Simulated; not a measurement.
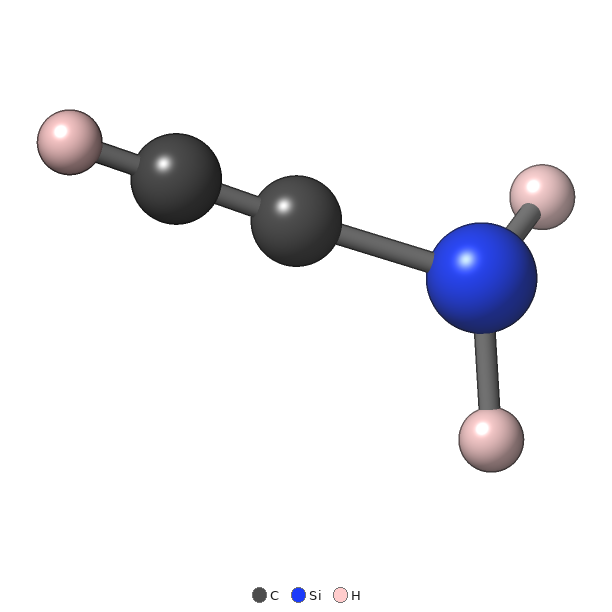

State: neutral, doublet. The geometry was computed by an optimisation with PBE0-D4/def2-TZVP. No frequency run is at hand to confirm it as a minimum. Properties computed with UKS PBE0-D4/def2-TZVPP.

### Estimate the HOMO energy (Kohn–Sham orbital).

−6.20 eV.

### What is the ⟨S²⟩ of the determinant?

0.758.

The PBE0-D4/def2-TZVPP run behind this (6 atoms in its input) took 2.5 s on 2 threads of Arm Neoverse V1. The host was shared, so the time is rough. The program was a development build.
